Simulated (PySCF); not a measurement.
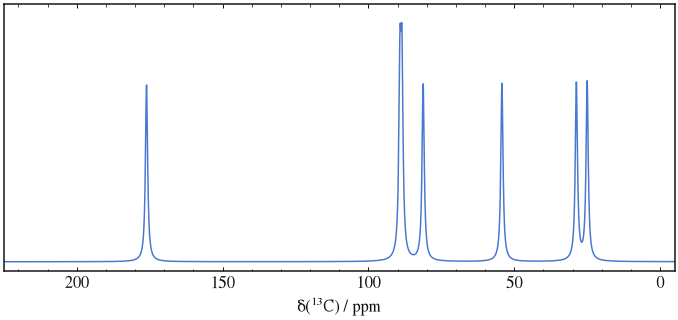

GIAO shifts, PBE0/pcSseg-1 (IEF-PCM dimethylsulfoxide), PySCF, at a PBE0-D3(BJ)/def2-SVP geometry (no frequency check), against TMS for ¹³C computed at the same level. fully decoupled, line heights follow the number of nuclei, widths are arbitrary (no quadrupolar broadening); values of one conformer, averaged over methyl-type rotors and exact or near symmetry; other conformers aren't averaged in.

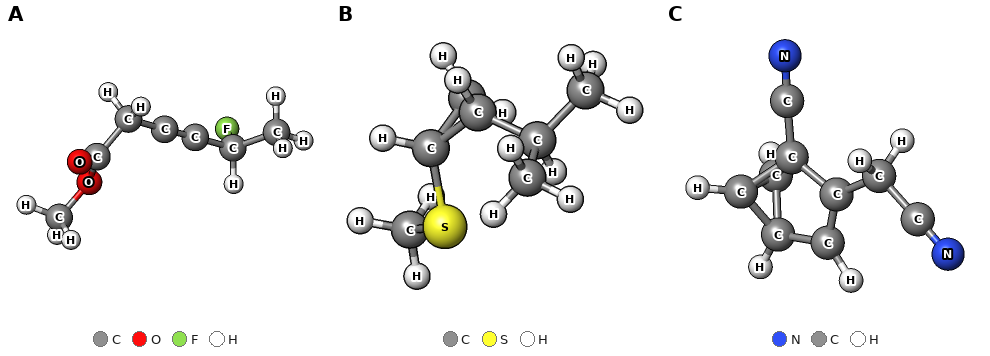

Which structure fits the spectrum? Choose among the lettered structures.

Structure A, C₇H₉FO₂, SMILES COC(=O)CC#C[C@H](C)F. Its ¹³C signals: 176.1 (1 C), 89.2 (1 C), 88.5 (1 C), 81.2 (1 C), 54.2 (1 C), 28.7 (1 C), 25.0 (1 C) ppm.

Cost: 3 timed runs behind this (PBE0/pcSseg-1 NMR shielding; inputs of 17 to 22 atoms) took 1.7 to 1.9 min of wall time each, on one thread (processor not recorded).
